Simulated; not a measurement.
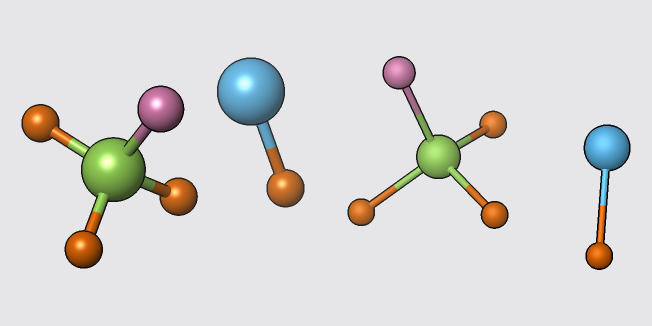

Both panels show the same species. Colours: fluorine pink, silicon green, aluminium blue, hydrogen orange.

Computed geometry: PBE-D4/def2-SVP optimisation. No frequency run is at hand to confirm it as a minimum.

**Count the atoms of each element.**

AlFH4Si, 7 atoms: 1 aluminium, 1 fluorine, 4 hydrogen and 1 silicon. Judged by distances it falls into 2 fragments: FH3Si, AlH.

**How many bonds of each kind are drawn?**

3 Si–H, 1 F–Si, 1 Al–H. Sticks follow a distance rule.

**Which point group does it belong to?**

C1.

**How many atoms are distinct by symmetry?**

7: 1 F, 1 Si, 1 Al, 1 H, 1 H, 1 H, 1 H.

The calculation behind this (7 atoms in its input) took 22 s of wall time on 2 threads of Arm Neoverse V2. The host was shared, so the time is rough. The program was a development build.
